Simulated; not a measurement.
```xyz
2
charge 0, multiplicity 1
Cl    2.1233   -1.3871   -1.9317
H     1.3705   -0.3549   -1.8775
```

Work out the structure from the coordinates.

Formula HCl. This geometry has C∞v symmetry.

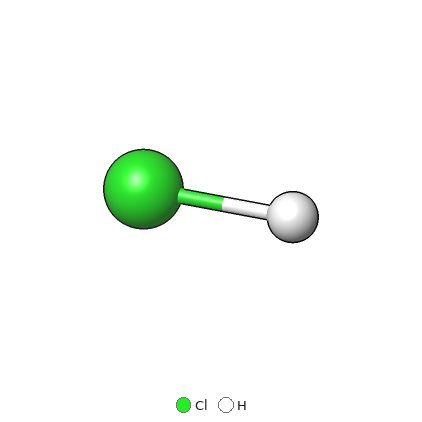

Source: calculation with the program.

Timing: the PBE0-D4/def2-TZVP vibrational analysis behind this (2 atoms in its input) took 1.4 s of wall time on 8 threads of Arm Neoverse V1. The host was shared, so the time is rough. The program was a development build.
